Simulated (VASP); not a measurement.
## Ti2CF2 MXene monolayer in VASP

Aim: model Ti2CF2 MXene monolayer by a slab and find how far its highest filled level lies below the vacuum.

Calculated with VASP 6.6.1; PBE with D3(BJ), no spin polarisation; plane waves and PAW (F, Ti, C).

### 1. The structure

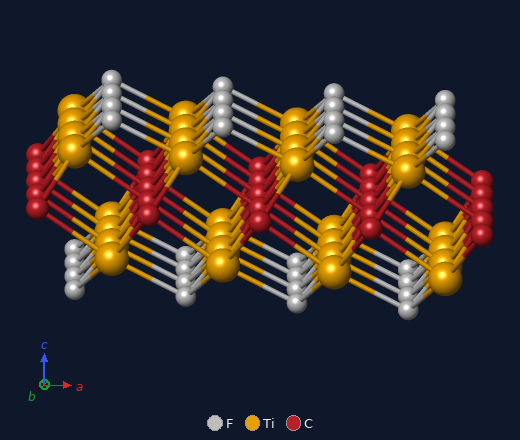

Start, viewed nearly edge on; fluorine light grey, titanium orange, carbon red. 4×4×1 cells are drawn. Some periodic images of atoms are drawn too.

The cell holds 5 atoms: 2 F, 2 Ti and 1 C. Cell: a = 3.100 Å, b = 3.100 Å, c = 22.276 Å, α = 90.0°, β = 90.0°, γ = 120.0°. Vacuum lies along c.

### 2. Surface relaxation

The sheet's cell relaxes in its plane with the atoms, while the vacuum is kept.

The input, INCAR:

```
SYSTEM = Ti2CF2
PREC = Normal
ENCUT = 520
EDIFF = 1E-05
NELM = 120
ISMEAR = -1
SIGMA = 0.05
LREAL = .FALSE.
ALGO = Fast
GGA = PE
IVDW = 12
NBANDS = 19
LASPH = .TRUE.
LORBIT = 11
LWAVE = .FALSE.
LCHARG = .FALSE.
KPAR = 2
IBRION = 2
NSW = 40
ISIF = 3
EDIFFG = -0.02
POTIM = 0.4
IDIPOL = 3
LDIPOL = .TRUE.
DIPOL = 0.5 0.5 0.5
LATTICE_CONSTRAINTS = .TRUE. .TRUE. .FALSE.
```

The input, POSCAR:

```
Ti2CF2
1.0
    3.1002400000      0.0000000000      0.0000000000
   -1.5501200000      2.6848865978      0.0000000000
    0.0000000000      0.0000000000     22.2755009081
F Ti C
2 2 1
Direct
    0.3333333333      0.6666666667      0.4040313184
    0.6666666667      0.3333333333      0.5959686816
    0.6666666667      0.3333333333      0.4450844175
    0.3333333333      0.6666666667      0.5549155825
    0.0000000000      0.0000000000      0.5000000000
```

The input, KPOINTS:

```
Automatic mesh
0
Gamma
12 12 1
0 0 0
```

Potentials, in the order of the species: F, Ti and C (PBE family, release 64).

Launch:

```sh
> mpirun -np 2 vasp_std
```

The program printed:

```text
[banner, memory and clock lines left out]
running    2 mpi-ranks, on    1 nodes
 distrk:  each k-point on    1 cores,    2 groups
 distr:  one band on    1 cores,    1 groups

 POSCAR found type information on POSCAR F TiC
 POSCAR found :  3 types and       5 ions
 LDA part: xc-table for (Slater+PW92), standard interpolation
 POSCAR, INCAR and KPOINTS ok, starting setup
 FFT: planning ... GRIDC
 FFT: planning ... GRID_SOFT
 FFT: planning ... GRID
 WAVECAR not read
 entering main loop
       N       E                     dE             d eps       ncg     rms          rms(c)
DAV:   1     0.321633203436E+03    0.32163E+03   -0.10026E+04   722   0.109E+03
DAV:   2     0.114541108738E+02   -0.31018E+03   -0.30357E+03  1186   0.263E+02
DAV:   3    -0.465868918273E+02   -0.58041E+02   -0.57755E+02   839   0.155E+02
DAV:   4    -0.488234633413E+02   -0.22366E+01   -0.22340E+01   912   0.367E+01
DAV:   5    -0.488709369495E+02   -0.47474E-01   -0.47466E-01  1027   0.478E+00    0.325E+01
RMM:   6    -0.379859640753E+02    0.10885E+02   -0.51379E+01   781   0.445E+01    0.631E+00
RMM:   7    -0.380592039951E+02   -0.73240E-01   -0.67900E+00   745   0.234E+01    0.939E+00
RMM:   8    -0.380234007129E+02    0.35803E-01   -0.24902E+00   783   0.857E+00    0.374E+00
RMM:   9    -0.380102148444E+02    0.13186E-01   -0.68087E-01   764   0.690E+00    0.354E+00
RMM:  10    -0.379521378421E+02    0.58077E-01   -0.26046E-01   758   0.364E+00    0.896E-01
RMM:  11    -0.379615276663E+02   -0.93898E-02   -0.42393E-01   813   0.394E+00    0.832E-01
RMM:  12    -0.379606789753E+02    0.84869E-03   -0.71059E-02   879   0.164E+00    0.979E-01
RMM:  13    -0.379374453102E+02    0.23234E-01   -0.14267E-01   821   0.269E+00    0.207E-01
RMM:  14    -0.379403530362E+02   -0.29077E-02   -0.21879E-02   788   0.890E-01    0.321E-01
RMM:  15    -0.379385724469E+02    0.17806E-02   -0.65089E-03   765   0.583E-01    0.122E-01
RMM:  16    -0.379395131329E+02   -0.94069E-03   -0.60387E-03   774   0.423E-01    0.789E-02
RMM:  17    -0.379399578717E+02   -0.44474E-03   -0.63349E-04   764   0.183E-01    0.530E-02
RMM:  18    -0.379404437256E+02   -0.48585E-03   -0.25947E-04   811   0.980E-02    0.249E-02
RMM:  19    -0.379408535962E+02   -0.40987E-03   -0.14258E-04   715   0.688E-02    0.224E-02
RMM:  20    -0.379409448914E+02   -0.91295E-04   -0.76524E-05   718   0.698E-02    0.108E-02
RMM:  21    -0.379410048071E+02   -0.59916E-04   -0.28008E-05   551   0.296E-02    0.452E-03
RMM:  22    -0.379410086382E+02   -0.38311E-05   -0.65188E-06   485   0.157E-02
   1 F= -.38997471E+02 E0= -.38990207E+02  d E =-.389975E+02
 curvature:   0.00 expect dE= 0.000E+00 dE for cont linesearch  0.000E+00
 trial: gam= 0.00000 g(F)=  0.278E+01 g(S)=  0.978E-01 ort = 0.000E+00 (trialstep = 0.100E+01)
 search vector abs. value=  0.288E+01
 bond charge predicted
       N       E                     dE             d eps       ncg     rms          rms(c)
DAV:   1    -0.385448488202E+02   -0.60384E+00   -0.35080E+02   722   0.147E+02    0.388E+00
RMM:   2    -0.389409587283E+02   -0.39611E+00   -0.80710E+00   723   0.256E+01    0.400E+00
RMM:   3    -0.389899315971E+02   -0.48973E-01   -0.12441E+00   775   0.997E+00    0.269E+00
RMM:   4    -0.389202147799E+02    0.69717E-01   -0.46377E-01   743   0.504E+00    0.196E+00
RMM:   5    -0.388989705481E+02    0.21244E-01   -0.90828E-02   757   0.250E+00    0.919E-01
RMM:   6    -0.388869655810E+02    0.12005E-01   -0.67107E-02   759   0.166E+00    0.352E-01
RMM:   7    -0.388872688140E+02   -0.30323E-03   -0.88588E-03   810   0.563E-01    0.193E-01
RMM:   8    -0.388878753500E+02   -0.60654E-03   -0.53729E-03   808   0.455E-01    0.167E-01
RMM:   9    -0.388872080995E+02    0.66725E-03   -0.24169E-03   760   0.339E-01    0.641E-02
RMM:  10    -0.388875354369E+02   -0.32734E-03   -0.34583E-03   760   0.341E-01    0.997E-02
RMM:  11    -0.388874705531E+02    0.64884E-04   -0.11815E-03   750   0.239E-01    0.394E-02
RMM:  12    -0.388876353202E+02   -0.16477E-03   -0.15926E-04   731   0.753E-02    0.139E-02
RMM:  13    -0.388877124868E+02   -0.77167E-04   -0.11456E-04   676   0.716E-02    0.268E-02
RMM:  14    -0.388877935795E+02   -0.81093E-04   -0.14636E-04   703   0.896E-02    0.166E-02
RMM:  15    -0.388878032410E+02   -0.96614E-05   -0.11886E-05   466   0.312E-02
   2 F= -.39920946E+02 E0= -.39911885E+02  d E =-.923476E+00
[... from here on, the cycles between the ionic steps are left out ...]
   3 F= -.40052855E+02 E0= -.40043955E+02  d E =-.105538E+01
   4 F= -.40158718E+02 E0= -.40149903E+02  d E =-.105862E+00
   5 F= -.40164418E+02 E0= -.40155589E+02  d E =-.111562E+00
   6 F= -.40246195E+02 E0= -.40237512E+02  d E =-.817774E-01
   7 F= -.40259177E+02 E0= -.40250715E+02  d E =-.947593E-01
   8 F= -.40284119E+02 E0= -.40275260E+02  d E =-.249419E-01
   9 F= -.40284819E+02 E0= -.40276024E+02  d E =-.256423E-01
  10 F= -.40285247E+02 E0= -.40276453E+02  d E =-.427522E-03
 trial-energy change:   -0.000428  1 .order   -0.000304   -0.001830    0.001221
 step:   0.7253(harm=  0.6646)  dis= 0.00335  next Energy=   -40.285453 (dE=-0.633E-03)
 bond charge predicted
       N       E                     dE             d eps       ncg     rms          rms(c)
DAV:   1    -0.391876641422E+02   -0.21226E-02   -0.11393E-02   722   0.811E-01    0.150E-01
RMM:   2    -0.391873884672E+02    0.27568E-03   -0.11990E-03   727   0.274E-01    0.975E-02
RMM:   3    -0.391873824521E+02    0.60151E-05   -0.26235E-04   741   0.146E-01    0.274E-02
RMM:   4    -0.391873797443E+02    0.27078E-05   -0.50023E-05   537   0.493E-02
  11 F= -.40285441E+02 E0= -.40276649E+02  d E =-.621473E-03
 curvature:  -0.33 expect dE=-0.777E-06 dE for cont linesearch -0.372E-06
 trial: gam= 0.00000 g(F)=  0.232E-05 g(S)=  0.358E-09 ort =-0.434E-04 (trialstep = 0.103E+01)
 search vector abs. value=  0.232E-05
 reached required accuracy - stopping structural energy minimisation
```

Elapsed: 1.8 min, on 2 MPI ranks of Intel Xeon 6975P-C (Granite Rapids), shared host; peak memory 0.51 GiB.

Lines that name or quote the potential files are left out of all logs, and their timing lines are given in words.

OUTCAR, selected parts (step 2):

```text
ion  position               nearest neighbor table
   1  0.333  0.667  0.404-   3 2.01   3 2.01   3 2.01
   2  0.667  0.333  0.596-   4 2.01   4 2.01   4 2.01
   3  0.667  0.333  0.445-   1 2.01   1 2.01   1 2.01   5 2.17   5 2.17   5 2.17   4 3.03   4 3.03
                             4 3.03
   4  0.333  0.667  0.555-   2 2.01   2 2.01   2 2.01   5 2.17   5 2.17   5 2.17   3 3.03   3 3.03
                             3 3.03
   5  0.000  0.000  0.500-   3 2.17   4 2.17   4 2.17   3 2.17   3 2.17   4 2.17

  LATTYP: Found a hexagonal cell.
 ALAT       =     3.1002400000
 C/A-ratio  =     7.1850891893

 Subroutine GETGRP returns: Found 12 space group operations
 (whereof 12 operations were pure point group operations)

The static configuration has the point symmetry D_3d.

 Found     19 irreducible k-points:

   k-points           NKPTS =     19   k-points in BZ     NKDIM =     19   number of bands    NBANDS=     19

   dimension x,y,z NGX =    18 NGY =   18 NGZ =  126
   dimension x,y,z NGXF=    36 NGYF=   36 NGZF=  252

   ENCUT  =  520.0 eV  38.22 Ry    6.18 a.u.   5.76  5.76 41.42*2*pi/ulx,y,z

   NELECT =      26.0000    total number of electrons

 k-points in reciprocal lattice and weights: Automatic mesh
   0.00000000  0.00000000  0.00000000       0.007
   0.08333333  0.00000000  0.00000000       0.042
   0.16666667  0.00000000  0.00000000       0.042
   0.25000000  0.00000000  0.00000000       0.042
   0.33333333  0.00000000  0.00000000       0.042
   0.41666667  0.00000000  0.00000000       0.042
   0.50000000  0.00000000  0.00000000       0.021
   0.08333333  0.08333333  0.00000000       0.042
   0.16666667  0.08333333  0.00000000       0.083
[...]
0.33333333  0.25000000  0.00000000       0.083
   0.33333333  0.33333333  0.00000000       0.014

 Edisp (eV)   -1.09970

 dipolmoment           0.000000      0.000000     -0.000000 electrons x Angstroem

 average (electrostatic) potential at core
       1 -83.5178       2 -83.5178       3 -32.7189       4 -32.7189       5 -56.5675

 E-fermi :  -2.1697

 k-point     1 :       0.0000    0.0000    0.0000
  band No.  band energies     occupation
    ...
     10      -5.9271      2.00000
     11      -4.7347      2.00000
     12      -4.7347      2.00000
     13      -2.2399      1.60512
     14      -2.2399      1.60512
     15      -2.0321      0.11978
     16      -0.6628      0.00000
     17      -0.6628      0.00000
     18      -0.5993      0.00000
     19      -0.5993      0.00000

 k-point     2 :       0.0833    0.0000    0.0000
  band No.  band energies     occupation
    ...
     10      -5.8837      2.00000
     11      -5.0004      2.00000
     12      -4.7954      2.00000
     13      -2.3655      1.96088
     14      -2.1152      0.50284
     15      -1.9392      0.01969
     16      -0.7224      0.00000
     17      -0.6492      0.00000
     18      -0.6215      0.00000
     19      -0.5172      0.00000

 k-point     3 :       0.1667    0.0000    0.0000
  band No.  band energies     occupation
    ...
      9      -8.3170      2.00000
     10      -5.8205      2.00000
     11      -5.5752      2.00000
     12      -4.9226      2.00000
     13      -2.7335      1.99997
     14      -1.7859      0.00093
     15      -1.6588      0.00007
     16      -0.7499      0.00000
     17      -0.6487      0.00000
     18      -0.5630      0.00000
    ...

 Edisp (eV)   -1.09806

  Total       0.00015     0.00015    -0.11385     0.00000    -0.00000     0.00000
  in kB       0.00138     0.00138    -1.02801     0.00000    -0.00000     0.00000
  external pressure =       -0.34 kB  Pullay stress =        0.00 kB

  energy-cutoff  :      520.00
  volume of cell :      177.43
      direct lattice vectors                 reciprocal lattice vectors
     3.032746337 -0.000000000  0.000000000     0.329734138  0.190372094  0.000000000
    -1.516373168  2.626435371  0.000000000     0.000000000  0.380744187  0.000000000
     0.000000000  0.000000000 22.275500908     0.000000000  0.000000000  0.044892369

 POSITION                                       TOTAL-FORCE (eV/Angst)
 -----------------------------------------------------------------------------------
     -0.00000      1.75096      8.74049         0.000000      0.000000      0.002734
      1.51637      0.87548     13.53501        -0.000000      0.000000     -0.002734
      1.51637      0.87548      9.98945         0.000000      0.000000     -0.004755
     -0.00000      1.75096     12.28605        -0.000000     -0.000000      0.004755
      0.00000      0.00000     11.13775        -0.000000      0.000000     -0.000000
 -----------------------------------------------------------------------------------
    total drift:                                0.000000      0.000000      0.000000

  FREE ENERGIE OF THE ION-ELECTRON SYSTEM (eV)
  ---------------------------------------------------
  free  energy   TOTEN  =       -40.2854409374 eV

  energy  without entropy=      -40.2678577494  energy(sigma->0) =      -40.27664934

 reached required accuracy - stopping structural energy minimisation

 vacuum level on the upper side and lower side of the slab         2.756         2.756

 total charge
# of ion       s       p       d       tot
------------------------------------------
    1        1.737   4.345   0.000   6.083
    2        1.737   4.345   0.000   6.083
    3        0.462   0.775   2.717   3.954
    4        0.462   0.775   2.717   3.954
    5        0.896   1.578   0.000   2.473
--------------------------------------------------
tot          5.295  11.818   5.434  22.547

[... 3 further parts left out ...]
```

This run has no spin polarisation, although Ti can carry a moment. The data set Ti keeps the semicore shell frozen, which is cheaper and a little less accurate. The run keeps the 12 symmetry operations of its start, so it cannot find a distortion of lower symmetry.

The steps of the relaxation:

```csv
step,energy less that of the first step (eV),largest force (eV/Å),pressure (GPa),volume (Å³)
1,0.0000,4.8450,2.37,185.42
2,-0.9235,2.1878,-0.93,192.69
3,-1.0554,0.7141,-0.64,190.77
4,-1.1612,0.8767,1.23,183.07
5,-1.1669,1.0777,1.82,180.96
6,-1.2487,0.5449,1.25,178.45
7,-1.2617,0.5606,0.96,176.69
8,-1.2866,0.0657,-0.38,178.01
9,-1.2873,0.1188,-0.19,177.82
10,-1.2878,0.0667,0.11,177.23
11,-1.2880,0.0048,-0.03,177.43
```

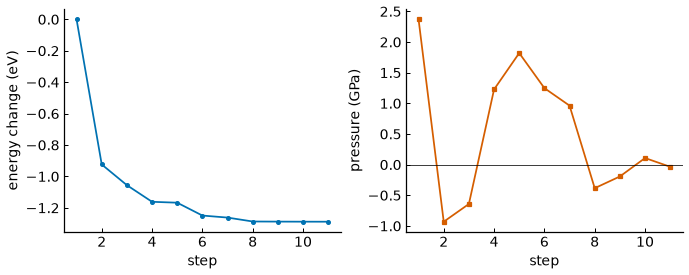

Energy and pressure along the relaxation.

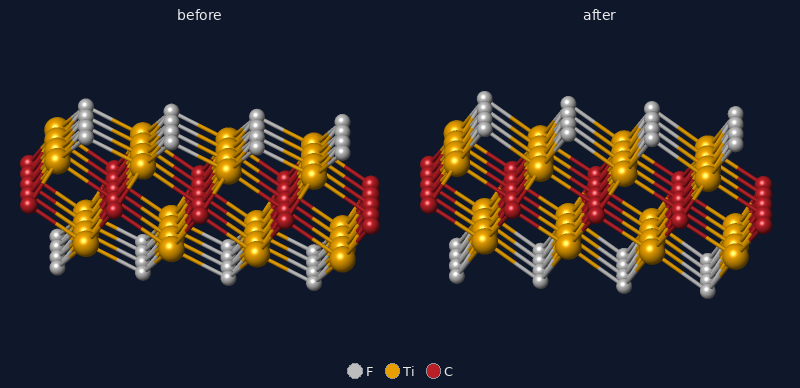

Before and after, at one scale.

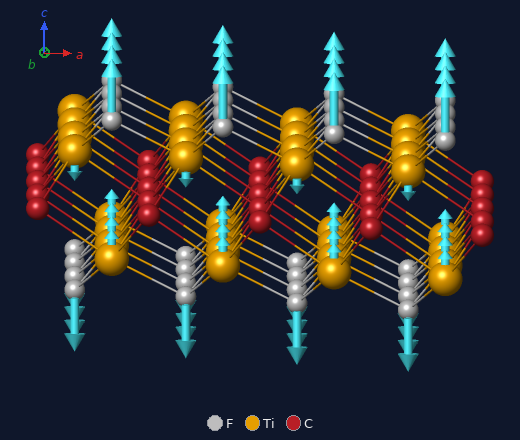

Displacements in the relaxation, exaggerated, measured against the changing cell; the longest in the cell stands for 0.26 Å. 4×4×1 cells are drawn. Some periodic images of atoms are drawn too.

```csv
cell as run,before,after,change
a (Å),3.100,3.033,-2.2 %
b (Å),3.100,3.033,-2.2 %
```

The atoms that moved most (Å, along periodic axes as changes of fractional coordinates times the final cell, across vacuum about the mean position):

| atom | dx | dy | dz | length |
| --- | --- | --- | --- | --- |
| F1 | 0.000 | 0.000 | -0.260 | 0.260 |
| F2 | 0.000 | 0.000 | 0.260 | 0.260 |
| Ti3 | 0.000 | 0.000 | 0.075 | 0.075 |
| Ti4 | 0.000 | 0.000 | -0.075 | 0.075 |

Final coordinates:

```xyz
5
Lattice="3.0327 0.0000 0.0000 -1.5164 2.6264 0.0000 0.0000 0.0000 22.2755" Properties=species:S:1:pos:R:3
F     0.0000    1.7510    8.7405
F     1.5164    0.8755   13.5350
Ti    1.5164    0.8755    9.9895
Ti    0.0000    1.7510   12.2860
C     0.0000    0.0000   11.1378
```

Numbers from this step:

```yaml
electronic_cycles: 125
electrons: 26
free_energy_toten: -40.29 eV
energy_at_zero_smearing: -40.28 eV
fermi_energy: -2.170 eV
metallic: yes
dipole_moment: 0, 0, 0 e·Å
```

The run ended after 11 ionic steps, 1.288 eV below its first step, once forces and stress met EDIFFG = -0.02.

(Continued in part 2 of 3.)

[Lines on the potential files, build, host, timing and source positions are cut from VASP's logs without a mark.]

[Logs are printed without paths, hosts, clocks, repeated set-up lines and the standing remarks that a program may print on its own settings, such as how far it seeks lower states.]

[Hosts, paths, dates, database ids (printed as entryN), source tags and the programs' standing remarks are cut or masked in the printed files.]

[Runs that stopped without an error message from VASP are left out.]

[In band tables of VASP the shares of atoms and orbitals are scaled to a sum of 1 inside the atoms' spheres.]
